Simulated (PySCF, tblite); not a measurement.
# C₇H₁₂P₂: infrared bands, NMR shifts, electronic excitations and core binding energies in gas and solvents, part 2 of 3

tblite 0.8.0 and PySCF 2.14.0. Atoms count from 0. The steps go on from the part before.

## (6) Excited states and response: CAM-B3LYP/def2-SVPD

What the job is given:

```
{"job": {"kind": "uv", "xc": "CAM-B3LYP", "basis": "def2-SVPD", "ip": true}, "charge": 0, "multiplicity": 1}
C      1.203596     3.470659    -0.516900
C      1.305227     2.307301    -0.175825
P      1.493108     0.670788     0.473650
C      2.369465    -0.125838    -0.915403
C      2.756496    -1.411749    -0.904153
P      2.354080    -2.657194     0.364947
C     -0.237409     0.017607     0.235428
C     -1.229383     0.624727     1.217835
C     -2.633830     0.064946     1.052847
H      1.110424     4.495205    -0.828692
H      2.618527     0.503294    -1.777477
H      3.282365    -1.806391    -1.782756
H      3.689500    -3.103930     0.607003
H      2.312094    -1.763332     1.482721
H     -0.552648     0.181650    -0.807414
H     -0.166364    -1.074617     0.383796
H     -1.246579     1.719831     1.083095
H     -0.873705     0.451561     2.248184
H     -3.331826     0.514269     1.775574
H     -2.650432    -1.026091     1.206012
H     -3.026198     0.262541     0.042620
```

With the program's defaults for keys left out, this is: TDDFT CAM-B3LYP/def2-SVPD, vertical, gas phase, core orbitals frozen in the response.

Log:

```text
coarse grid: 18296 points
cycle   1  E = -955.8393185762  dE =  9.106e-01  |g| = 3.629e-01  |ddm| = 9.434e+00
cycle   2  E = -955.8635672543  dE = -2.425e-02  |g| = 2.555e-01  |ddm| = 1.783e+00
cycle   3  E = -955.8806005565  dE = -1.703e-02  |g| = 5.539e-02  |ddm| = 5.450e-01
cycle   4  E = -955.8811586133  dE = -5.581e-04  |g| = 3.766e-02  |ddm| = 2.326e-01
cycle   5  E = -955.8814973475  dE = -3.387e-04  |g| = 9.533e-03  |ddm| = 7.512e-02
cycle   6  E = -955.8815232258  dE = -2.588e-05  |g| = 1.682e-03  |ddm| = 2.389e-02
cycle   7  E = -955.8815244209  dE = -1.195e-06  |g| = 5.403e-04  |ddm| = 6.212e-03
final grid: 166776 points
cycle   8  E = -956.0177306833  dE = -3.699e-05  |g| = 2.843e-03  |ddm| = 1.089e-01
cycle   9  E = -956.0177313819  dE = -6.986e-07  |g| = 2.479e-03  |ddm| = 1.297e-02
cycle  10  E = -956.0177329910  dE = -1.609e-06  |g| = 2.936e-04  |ddm| = 3.973e-03
cycle  11  E = -956.0177330032  dE = -1.222e-08  |g| = 2.310e-04  |ddm| = 1.104e-03
cycle  12  E = -956.0177330157  dE = -1.250e-08  |g| = 6.549e-05  |ddm| = 4.666e-04
cycle  13  E = -956.0177330169  dE = -1.206e-09  |g| = 1.374e-05  |ddm| = 1.503e-04
cycle  14  E = -956.0177330170  dE = -6.503e-11  |g| = 7.023e-06  |ddm| = 5.174e-05
converged SCF energy = -956.0177330170

Static polarisability (au): isotropic 139.106, principal 102.746 133.176 181.395

Singlet excitations
state   eV       nm        f      main configurations
  1   4.9100    252.5   0.09470   H->L 0.80
  2   5.5275    224.3   0.03683   H->L+2 0.58, H->L 0.13, H-1->L+2 0.08
  3   5.7590    215.3   0.14452   H->L+1 0.72
  4   6.0036    206.5   0.13207   H-1->L 0.86
  5   6.1342    202.1   0.00154   H->L+3 0.30, H-1->L+1 0.28
  6   6.4770    191.4   0.03390   H->L+4 0.29, H->L+7 0.20, H->L+3 0.11
  7   6.5023    190.7   0.01072   H-2->L+1 0.27, H-2->L+7 0.12, H-2->L+4 0.09
  8   6.6128    187.5   0.00253   H->L+6 0.22, H->L+4 0.19, H->L+3 0.12
  9   6.6906    185.3   0.04595   H-1->L+1 0.20, H-2->L 0.16
 10   6.7774    182.9   0.03844   H-2->L 0.35, H-3->L 0.16, H->L+5 0.09

Triplet excitations (Tamm-Dancoff, eV): 3.6794 4.5949 4.6910 5.1486
Vertical ionisation energy (delta-SCF) = 8.2002 eV
```

Wall time 4.5 min (1 thread of AMD EPYC 7R43, shared host); peak memory 1.6 GiB.

The orbitals next to the gap, with their largest atomic shares:

| orbital | eV | atoms |
| --- | --- | --- |
| HOMO−3 | -10.01 | C4 19 %, P5 18 %, C1 16 % |
| HOMO−2 | -9.45 | C1 31 %, C0 30 %, P2 7 % |
| HOMO−1 | -8.54 | P5 37 %, C3 14 %, C4 11 % |
| HOMO | -7.64 | P2 35 %, C3 12 %, C4 11 % |
| LUMO | 0.36 | C4 24 %, C3 24 %, P2 13 % |
| LUMO+1 | 1.02 | P5 18 %, C0 10 %, P2 10 % |
| LUMO+2 | 1.34 | C0 26 %, C1 24 %, P2 13 % |

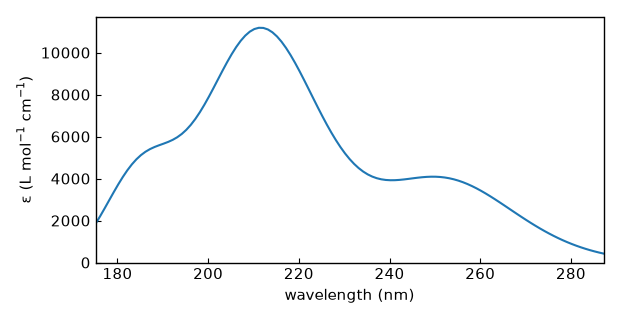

Absorption spectrum: each of the 10 states is a Gaussian band of 0.4 eV half-width at 1/e. Beyond the last state computed it falls off for lack of states.

Further results of this job:

| property | computed |
| --- | --- |
| dipole moment (D) | 0.88 |
| polarisability (Å³) | 20.61 |
| HOMO–LUMO gap (eV) | 8.00 |
| −ε(HOMO) (eV) | 7.64 |

## (7) Shielding tensors: PBE/pcSseg-1

Settings changed since step 6:

```diff
@@ -1,2 +1,2 @@
-{"job": {"kind": "uv", "xc": "CAM-B3LYP", "basis": "def2-SVPD", "ip": true}, "charge": 0, "multiplicity": 1}
+{"job": {"kind": "nmr", "xc": "PBE", "basis": "pcSseg-1", "pop": false}, "charge": 0, "multiplicity": 1}
 C      1.203596     3.470659    -0.516900
```

Level: GIAO PBE/pcSseg-1 NMR shielding, non-relativistic, gas phase.

Log:

```text
coarse grid: 18296 points
cycle   1  E = -955.6120813685  dE =  6.379e-01  |g| = 7.044e-01  |ddm| = 4.355e+00
cycle   2  E = -955.4097560741  dE =  2.023e-01  |g| = 1.096e+00  |ddm| = 1.800e+00
cycle   3  E = -955.7326660925  dE = -3.229e-01  |g| = 2.295e-01  |ddm| = 1.268e+00
cycle   4  E = -955.7432836322  dE = -1.062e-02  |g| = 1.218e-01  |ddm| = 2.812e-01
cycle   5  E = -955.7470178207  dE = -3.734e-03  |g| = 2.911e-02  |ddm| = 1.281e-01
cycle   6  E = -955.7472366123  dE = -2.188e-04  |g| = 9.321e-03  |ddm| = 4.305e-02
cycle   7  E = -955.7472575169  dE = -2.090e-05  |g| = 3.798e-03  |ddm| = 1.520e-02
cycle   8  E = -955.7472606955  dE = -3.179e-06  |g| = 1.644e-03  |ddm| = 5.429e-03
final grid: 166776 points
cycle   9  E = -955.8249400364  dE = -2.174e-05  |g| = 1.577e-02  |ddm| = 5.361e-02
cycle  10  E = -955.8247875434  dE =  1.525e-04  |g| = 2.808e-02  |ddm| = 4.293e-02
cycle  11  E = -955.8249992471  dE = -2.117e-04  |g| = 5.479e-03  |ddm| = 3.127e-02
cycle  12  E = -955.8250074141  dE = -8.167e-06  |g| = 9.203e-04  |ddm| = 5.655e-03
cycle  13  E = -955.8250075779  dE = -1.637e-07  |g| = 5.678e-04  |ddm| = 1.577e-03
cycle  14  E = -955.8250076535  dE = -7.564e-08  |g| = 1.937e-04  |ddm| = 5.342e-04
cycle  15  E = -955.8250076631  dE = -9.577e-09  |g| = 4.725e-05  |ddm| = 2.190e-04
cycle  16  E = -955.8250076637  dE = -6.137e-10  |g| = 1.311e-05  |ddm| = 7.098e-05
converged SCF energy = -955.8250076637

GIAO shielding tensors (ppm)
atom      isotropic    diamagn.    paramagn.     s11        s22        s33       span
  0 C       82.488     260.185    -177.698      3.416     18.710    225.337    221.920
  1 C       93.378     266.679    -173.301     -9.276     -0.156    289.565    298.841
  2 P      366.231     966.987    -600.756    298.402    398.925    401.366    102.964
  3 C       34.989     259.779    -224.790    -64.122     35.241    133.847    197.968
  4 C       40.840     258.691    -217.850    -67.242     34.484    155.279    222.521
  5 P      464.059     966.607    -502.548    372.921    470.752    548.504    175.583
  6 C      145.827     254.238    -108.410    118.494    154.058    164.930     46.436
  7 C      156.155     247.877     -91.722    144.706    157.081    166.678     21.972
  8 C      161.820     244.947     -83.128    149.434    153.405    182.620     33.186
  9 H       28.485      33.991      -5.506     23.941     24.080     37.432     13.491
 10 H       24.262      30.341      -6.079     21.821     23.349     27.616      5.796
 11 H       24.751      28.492      -3.741     22.442     25.260     26.550      4.108
 12 H       27.451      27.176       0.274     22.820     24.840     34.692     11.872
 13 H       26.669      28.636      -1.967     22.094     27.971     29.943      7.849
 14 H       29.584      34.645      -5.061     25.538     30.152     33.061      7.523
 15 H       29.808      34.661      -4.853     23.892     31.043     34.490     10.599
 16 H       29.625      31.718      -2.093     23.815     31.119     33.940     10.125
 17 H       29.858      30.762      -0.904     25.032     30.144     34.399      9.367
 18 H       29.857      26.692       3.165     25.367     27.033     37.170     11.804
 19 H       30.255      29.187       1.069     26.069     28.853     35.844      9.775
 20 H       30.264      29.654       0.610     26.205     28.537     36.049      9.844
```

It took 63 s on 1 thread of AMD EPYC 7R43, shared host; peak memory 0.97 GiB.

This run: δ C3 145.0, C4 139.2, C0 97.5, C1 86.7, H10 6.93, H11 6.45 ppm.

## (8) Core holes by ΔSCF: SCAN, X2C

Settings changed since step 7:

```diff
@@ -1,2 +1,2 @@
-{"job": {"kind": "nmr", "xc": "PBE", "basis": "pcSseg-1", "pop": false}, "charge": 0, "multiplicity": 1}
+{"job": {"kind": "xps"}, "charge": 0, "multiplicity": 1}
 C      1.203596     3.470659    -0.516900
```

Level: delta-SCF UKS SCAN, pcX-2 on the ionised atom, pcseg-1 elsewhere, spin-free X2C.

Log:

```text
ground state, core basis on atom 0 (C), 225 functions
  cycle   1  E = -957.85609084  |g| = 6.11e-01
  cycle   2  E = -957.77134157  |g| = 8.03e-01
  cycle   3  E = -957.95147230  |g| = 2.00e-01
  cycle   4  E = -957.96002034  |g| = 9.59e-02
  cycle   5  E = -957.96235613  |g| = 2.30e-02
  cycle   6  E = -957.96251928  |g| = 6.00e-03
  cycle   7  E = -957.96252706  |g| = 2.56e-03
  cycle   8  E = -957.96252860  |g| = 8.36e-04
  cycle   9  E = -957.96252939  |g| = 3.55e-04
  E(ground) = -958.02384802 Eh
hole in C 1s of atom 0
  cycle   1  E = -946.71149910  |g| = 1.50e+00
  cycle   2  E = -942.99975490  |g| = 2.53e+00
  cycle   3  E = -946.69825675  |g| = 9.16e-01
  cycle   4  E = -947.01960765  |g| = 7.69e-01
  cycle   5  E = -947.25268561  |g| = 3.13e-01
  cycle   6  E = -947.30049821  |g| = 1.07e-01
  cycle   7  E = -947.30713937  |g| = 4.63e-02
  cycle   8  E = -947.30835732  |g| = 2.11e-02
  cycle   9  E = -947.30870888  |g| = 9.61e-03
  cycle  10  E = -947.30883047  |g| = 5.86e-03
  cycle  11  E = -947.30891013  |g| = 3.49e-03
  cycle  12  E = -947.30893236  |g| = 2.17e-03
  cycle  13  E = -947.30893724  |g| = 9.69e-04
  cycle  14  E = -947.30893809  |g| = 5.25e-04
  cycle  15  E = -947.30893833  |g| = 2.02e-04
  E(ion) = -947.36906146 Eh   <S^2> = 0.8372   hole on atom = 1.000   binding energy = 289.932 eV
ground state, core basis on atom 1 (C), 225 functions
  cycle   1  E = -957.96292714  |g| = 6.44e-02
  cycle   2  E = -957.96101607  |g| = 9.09e-02
  cycle   3  E = -957.96250323  |g| = 5.09e-02
  cycle   4  E = -957.96316369  |g| = 1.10e-02
  cycle   5  E = -957.96320225  |g| = 2.77e-03
  cycle   6  E = -957.96320483  |g| = 3.21e-04
  E(ground) = -958.02452070 Eh
hole in C 1s of atom 1
  cycle   1  E = -946.71198259  |g| = 1.51e+00
  cycle   2  E = -941.45976775  |g| = 2.82e+00
  cycle   3  E = -946.08744816  |g| = 1.21e+00
  cycle   4  E = -947.18808967  |g| = 4.65e-01
  cycle   5  E = -947.23802279  |g| = 3.37e-01
  cycle   6  E = -947.29572426  |g| = 6.83e-02
  cycle   7  E = -947.29843826  |g| = 3.94e-02
  cycle   8  E = -947.29935054  |g| = 2.14e-02
  cycle   9  E = -947.29974920  |g| = 1.00e-02
  cycle  10  E = -947.29993699  |g| = 6.95e-03
  cycle  11  E = -947.30012076  |g| = 4.83e-03
  cycle  12  E = -947.30018362  |g| = 3.61e-03
  cycle  13  E = -947.30020165  |g| = 2.76e-03
  cycle  14  E = -947.30021990  |g| = 1.64e-03
  cycle  15  E = -947.30022580  |g| = 1.06e-03
  cycle  16  E = -947.30022671  |g| = 6.56e-04
  cycle  17  E = -947.30022776  |g| = 5.22e-04
  cycle  18  E = -947.30022701  |g| = 2.15e-04
  E(ion) = -947.36045231 Eh   <S^2> = 0.8708   hole on atom = 1.000   binding energy = 290.184 eV
ground state, core basis on atom 2 (P), 236 functions
  cycle   1  E = -958.07920481  |g| = 3.40e-01
  cycle   2  E = -958.07795674  |g| = 7.79e-02
  cycle   3  E = -958.06833420  |g| = 2.03e-01
  cycle   4  E = -958.07945025  |g| = 1.86e-02
  cycle   5  E = -958.07955799  |g| = 3.79e-03
  cycle   6  E = -958.07956180  |g| = 1.13e-03
  cycle   7  E = -958.07956239  |g| = 3.26e-04
  E(ground) = -958.10931227 Eh
hole in P 1s of atom 2
  cycle   1  E = -877.90349627  |g| = 4.72e+00
  cycle   2  E = -875.30811372  |g| = 2.99e+00
  cycle   3  E = -865.95535914  |g| = 3.64e+00
  cycle   4  E = -878.82881932  |g| = 6.39e-01
  cycle   5  E = -878.81743961  |g| = 6.65e-01
  cycle   6  E = -879.05574364  |g| = 1.19e-01
  cycle   7  E = -879.06113183  |g| = 6.62e-02
  cycle   8  E = -879.06289208  |g| = 3.03e-02
  cycle   9  E = -879.06340690  |g| = 1.04e-02
  cycle  10  E = -879.06346107  |g| = 3.06e-03
  cycle  11  E = -879.06346715  |g| = 8.99e-04
  cycle  12  E = -879.06346862  |g| = 5.70e-04
  cycle  13  E = -879.06346963  |g| = 3.38e-04
  E(ion) = -879.09470251 Eh   <S^2> = 0.7520   hole on atom = 1.000   binding energy = 2150.097 eV
hole in P 2p of atom 2
  cycle   1  E = -952.64411375  |g| = 1.40e+00
  cycle   2  E = -950.13141568  |g| = 2.22e+00
  cycle   3  E = -952.33258440  |g| = 1.04e+00
  cycle   4  E = -952.94756779  |g| = 4.23e-01
  cycle   5  E = -953.02014196  |g| = 2.21e-01
  cycle   6  E = -953.04405898  |g| = 8.35e-02
  cycle   7  E = -953.04741521  |g| = 3.45e-02
  cycle   8  E = -953.04804762  |g| = 8.97e-03
  cycle   9  E = -953.04808989  |g| = 3.19e-03
  cycle  10  E = -953.04809400  |g| = 1.84e-03
  cycle  11  E = -953.04809569  |g| = 6.41e-04
  cycle  12  E = -953.04809787  |g| = 4.23e-04
  E(ion) = -953.08916020 Eh   <S^2> = 0.7536   hole on atom = 1.002   binding energy = 136.605 eV
  2p3/2 = 136.400 eV   2p1/2 = 137.296 eV
ground state, core basis on atom 3 (C), 225 functions
  cycle   1  E = -957.95988522  |g| = 7.01e-02
  cycle   2  E = -957.95932626  |g| = 6.14e-02
  cycle   3  E = -957.96009159  |g| = 3.29e-02
  cycle   4  E = -957.96030477  |g| = 1.69e-02
  cycle   5  E = -957.96039023  |g| = 3.45e-03
  cycle   6  E = -957.96039311  |g| = 1.46e-03
  cycle   7  E = -957.96039270  |g| = 2.31e-04
  E(ground) = -958.02141435 Eh
hole in C 1s of atom 3
  cycle   1  E = -946.69721804  |g| = 1.52e+00
  cycle   2  E = -944.75962889  |g| = 2.34e+00
  cycle   3  E = -947.05996353  |g| = 6.17e-01
  cycle   4  E = -947.10207673  |g| = 5.68e-01
  cycle   5  E = -947.27832571  |g| = 2.21e-01
  cycle   6  E = -947.30007230  |g| = 9.19e-02
  cycle   7  E = -947.30416397  |g| = 3.70e-02
  cycle   8  E = -947.30496089  |g| = 1.05e-02
  cycle   9  E = -947.30506800  |g| = 4.81e-03
  cycle  10  E = -947.30511092  |g| = 3.01e-03
  cycle  11  E = -947.30513683  |g| = 1.70e-03
  cycle  12  E = -947.30514240  |g| = 9.22e-04
  cycle  13  E = -947.30514493  |g| = 3.70e-04
  E(ion) = -947.36586722 Eh   <S^2> = 0.8046   hole on atom = 1.000   binding energy = 289.952 eV
ground state, core basis on atom 4 (C), 225 functions
  cycle   1  E = -957.96028868  |g| = 6.11e-02
  cycle   2  E = -957.95942669  |g| = 6.23e-02
  cycle   3  E = -957.95985002  |g| = 4.75e-02
  cycle   4  E = -957.96041481  |g| = 1.54e-02
  cycle   5  E = -957.96048074  |g| = 1.95e-03
  cycle   6  E = -957.96048002  |g| = 3.56e-04
  E(ground) = -958.02124321 Eh
hole in C 1s of atom 4
  cycle   1  E = -946.69025994  |g| = 1.52e+00
  cycle   2  E = -944.49051458  |g| = 2.37e+00
  cycle   3  E = -946.96348656  |g| = 6.96e-01
  cycle   4  E = -947.09802656  |g| = 5.77e-01
  cycle   5  E = -947.26523770  |g| = 2.39e-01
  cycle   6  E = -947.28848401  |g| = 1.31e-01
  cycle   7  E = -947.29670702  |g| = 4.73e-02
  cycle   8  E = -947.29803240  |g| = 1.14e-02
  cycle   9  E = -947.29813978  |g| = 5.65e-03
  cycle  10  E = -947.29818153  |g| = 3.92e-03
  cycle  11  E = -947.29820961  |g| = 2.25e-03
  cycle  12  E = -947.29821905  |g| = 1.14e-03
  cycle  13  E = -947.29822033  |g| = 4.43e-04
  E(ion) = -947.35881955 Eh   <S^2> = 0.8043   hole on atom = 1.000   binding energy = 290.139 eV
ground state, core basis on atom 5 (P), 236 functions
  cycle   1  E = -958.07451747  |g| = 3.40e-01
  cycle   2  E = -958.07419769  |g| = 4.80e-02
  cycle   3  E = -958.07266982  |g| = 8.85e-02
  cycle   4  E = -958.07479951  |g| = 1.37e-02
  cycle   5  E = -958.07485184  |g| = 5.98e-03
  cycle   6  E = -958.07485916  |g| = 3.26e-03
  cycle   7  E = -958.07486302  |g| = 5.65e-04
  cycle   8  E = -958.07486338  |g| = 1.29e-04
  E(ground) = -958.10473851 Eh
hole in P 1s of atom 5
  cycle   1  E = -877.90716963  |g| = 4.72e+00
  cycle   2  E = -872.64459522  |g| = 3.15e+00
  cycle   3  E = -845.28411989  |g| = 5.09e+00
  cycle   4  E = -875.56247305  |g| = 1.67e+00
  cycle   5  E = -878.94487717  |g| = 4.43e-01
  cycle   6  E = -878.95831355  |g| = 3.86e-01
  cycle   7  E = -879.04954050  |g| = 1.27e-01
  cycle   8  E = -879.05804720  |g| = 6.60e-02
  cycle   9  E = -879.05993214  |g| = 3.44e-02
  cycle  10  E = -879.06040218  |g| = 1.88e-02
  cycle  11  E = -879.06058769  |g| = 4.90e-03
  cycle  12  E = -879.06059859  |g| = 1.49e-03
  cycle  13  E = -879.06060185  |g| = 6.86e-04
  cycle  14  E = -879.06060141  |g| = 3.21e-04
  E(ion) = -879.09160508 Eh   <S^2> = 0.7521   hole on atom = 1.000   binding energy = 2150.057 eV
hole in P 2p of atom 5
  cycle   1  E = -952.64566578  |g| = 1.38e+00
  cycle   2  E = -947.23296261  |g| = 2.50e+00
  cycle   3  E = -946.67652163  |g| = 2.63e+00
  cycle   4  E = -952.87657230  |g| = 4.64e-01
  cycle   5  E = -952.95955873  |g| = 3.59e-01
  cycle   6  E = -953.01906383  |g| = 1.97e-01
  cycle   7  E = -953.03112101  |g| = 1.33e-01
  cycle   8  E = -953.04027830  |g| = 3.02e-02
  cycle   9  E = -953.04077397  |g| = 8.18e-03
  cycle  10  E = -953.04081582  |g| = 2.40e-03
  cycle  11  E = -953.04081946  |g| = 1.24e-03
  cycle  12  E = -953.04082186  |g| = 6.78e-04
  cycle  13  E = -953.04082070  |g| = 3.20e-04
  E(ion) = -953.08210790 Eh   <S^2> = 0.7537   hole on atom = 1.002   binding energy = 136.673 eV
  2p3/2 = 136.456 eV   2p1/2 = 137.350 eV
ground state, core basis on atom 6 (C), 225 functions
  cycle   1  E = -957.95875793  |g| = 6.80e-02
  cycle   2  E = -957.95847451  |g| = 4.76e-02
  cycle   3  E = -957.95908456  |g| = 2.25e-02
  cycle   4  E = -957.95922945  |g| = 1.01e-02
  cycle   5  E = -957.95925704  |g| = 2.66e-03
  cycle   6  E = -957.95925955  |g| = 8.09e-04
  cycle   7  E = -957.95926074  |g| = 2.30e-04
  E(ground) = -958.01980648 Eh
hole in C 1s of atom 6
  cycle   1  E = -946.69974856  |g| = 1.52e+00
  cycle   2  E = -945.14618578  |g| = 2.26e+00
  cycle   3  E = -947.13523867  |g| = 5.26e-01
  cycle   4  E = -947.06438050  |g| = 6.14e-01
  cycle   5  E = -947.27815563  |g| = 1.70e-01
  cycle   6  E = -947.29238310  |g| = 5.35e-02
  cycle   7  E = -947.29384008  |g| = 1.97e-02
  cycle   8  E = -947.29402760  |g| = 1.03e-02
  cycle   9  E = -947.29409008  |g| = 3.98e-03
  cycle  10  E = -947.29410088  |g| = 2.19e-03
  cycle  11  E = -947.29410704  |g| = 1.34e-03
  cycle  12  E = -947.29411109  |g| = 7.80e-04
  cycle  13  E = -947.29411462  |g| = 5.54e-04
  cycle  14  E = -947.29411468  |g| = 3.86e-04
  E(ion) = -947.35434879 Eh   <S^2> = 0.7761   hole on atom = 1.000   binding energy = 290.222 eV
ground state, core basis on atom 7 (C), 225 functions
  cycle   1  E = -957.95919234  |g| = 5.83e-02
  cycle   2  E = -957.95909774  |g| = 2.58e-02
  cycle   3  E = -957.95900781  |g| = 3.08e-02
  cycle   4  E = -957.95922133  |g| = 1.34e-02
  cycle   5  E = -957.95927246  |g| = 1.35e-03
  cycle   6  E = -957.95927361  |g| = 2.88e-04
  E(ground) = -958.01999151 Eh
hole in C 1s of atom 7
  cycle   1  E = -946.71006148  |g| = 1.51e+00
  cycle   2  E = -944.48777137  |g| = 2.45e+00
  cycle   3  E = -947.12750038  |g| = 4.87e-01
  cycle   4  E = -947.17304083  |g| = 4.22e-01
  cycle   5  E = -947.27044847  |g| = 1.56e-01
  cycle   6  E = -947.27718846  |g| = 1.09e-01
  cycle   7  E = -947.28354017  |g| = 2.14e-02
  cycle   8  E = -947.28380539  |g| = 7.16e-03
  cycle   9  E = -947.28383828  |g| = 3.27e-03
  cycle  10  E = -947.28384340  |g| = 2.34e-03
  cycle  11  E = -947.28384805  |g| = 1.02e-03
  cycle  12  E = -947.28384731  |g| = 4.13e-04
  E(ion) = -947.34380171 Eh   <S^2> = 0.7688   hole on atom = 1.000   binding energy = 290.514 eV
ground state, core basis on atom 8 (C), 225 functions
  cycle   1  E = -957.95851860  |g| = 5.80e-02
  cycle   2  E = -957.95846412  |g| = 2.33e-02
  cycle   3  E = -957.95847076  |g| = 2.26e-02
  cycle   4  E = -957.95857394  |g| = 9.58e-03
  cycle   5  E = -957.95860010  |g| = 6.33e-04
  cycle   6  E = -957.95859696  |g| = 2.22e-04
  E(ground) = -958.01913468 Eh
hole in C 1s of atom 8
  cycle   1  E = -946.72080201  |g| = 1.50e+00
  cycle   2  E = -942.20379690  |g| = 2.77e+00
  cycle   3  E = -947.08216793  |g| = 5.21e-01
  cycle   4  E = -947.14115715  |g| = 4.75e-01
  cycle   5  E = -947.23108406  |g| = 3.00e-01
  cycle   6  E = -947.27709826  |g| = 1.02e-01
  cycle   7  E = -947.28220955  |g| = 3.21e-02
  cycle   8  E = -947.28280556  |g| = 9.75e-03
  cycle   9  E = -947.28284020  |g| = 6.29e-03
  cycle  10  E = -947.28286141  |g| = 2.46e-03
  cycle  11  E = -947.28286506  |g| = 1.12e-03
  cycle  12  E = -947.28286586  |g| = 3.99e-04
  E(ion) = -947.34261157 Eh   <S^2> = 0.7676   hole on atom = 1.000   binding energy = 290.523 eV
```

Wall time 4.6 min (1 thread of AMD EPYC 7R43, shared host); peak memory 0.85 GiB.

The holes in one table. −ε is the ground-state orbital energy:

| hole | stands for | environment | ΔSCF (eV; 2p as the shell's mean) | −ε (eV) | ⟨S²⟩ |
| --- | --- | --- | --- | --- | --- |
| C1s on C0 | C0 | terminal alkyne carbon | 289.93 | 273.8 | 0.837 |
| C1s on C1 | C1 | alkyne carbon | 290.18 (doubtful) | 273.8 | 0.871 |
| P1s on P2 | P2 | phosphorus bonded to 3 C | 2150.10 | 2093.2 | 0.752 |
| P2p on P2 | P2 | phosphorus bonded to 3 C | 136.70 | 126.1 | 0.754 |
| C1s on C3 | C3 | alkene CH | 289.95 | 274.1 | 0.805 |
| C1s on C4 | C4 | alkene CH | 290.14 | 274.3 | 0.804 |
| P1s on P5 | P5 | phosphorus bonded to C, 2 H | 2150.06 | 2093.0 | 0.752 |
| P2p on P5 | P5 | phosphorus bonded to C, 2 H | 136.75 | 125.9 | 0.754 |
| C1s on C6 | C6 | sp3 CH2 bonded to P | 290.22 | 274.0 | 0.776 |
| C1s on C7 | C7 | sp3 CH2 | 290.51 | 273.8 | 0.769 |
| C1s on C8 | C8 | methyl carbon | 290.52 | 273.4 | 0.768 |

Doubtful: the ion did not converge, its hole moved, or its ⟨S²⟩ is well above 0.75. Rows just under that mark are hardly safer.

With the spin-orbit splitting: P2 2p3/2 136.40, 2p1/2 137.30 eV; P5 2p3/2 136.46, 2p1/2 137.35 eV. The table gives each 2p level as the mean over the whole 2p shell (two parts 2p3/2, one part 2p1/2), which differs a little from the single hole in the log.

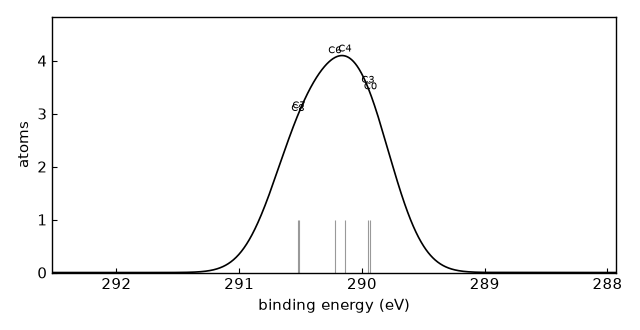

The C1s photoelectron lines, weighted by the number of atoms. Only 6 of the 7 C atoms are covered by sound results. Lines are broadened to a width of 0.60 eV (Gaussian).

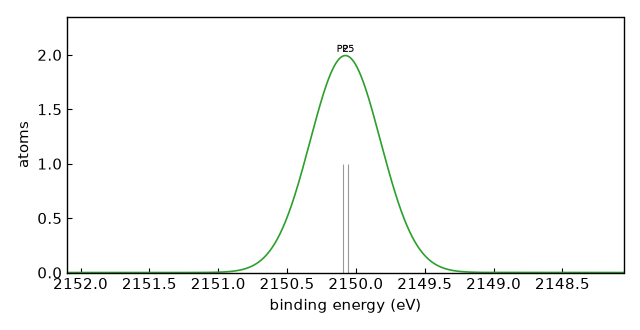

The P1s photoelectron lines, weighted by the number of atoms. Lines are broadened to a width of 0.60 eV (Gaussian).

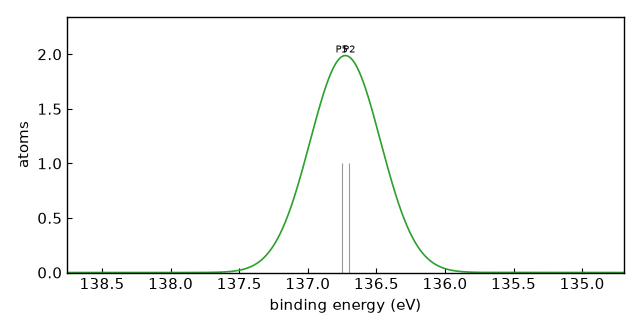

The P2p photoelectron lines, weighted by the number of atoms. Lines are broadened to a width of 0.60 eV (Gaussian).

(Part 2 of 3 ends here.)
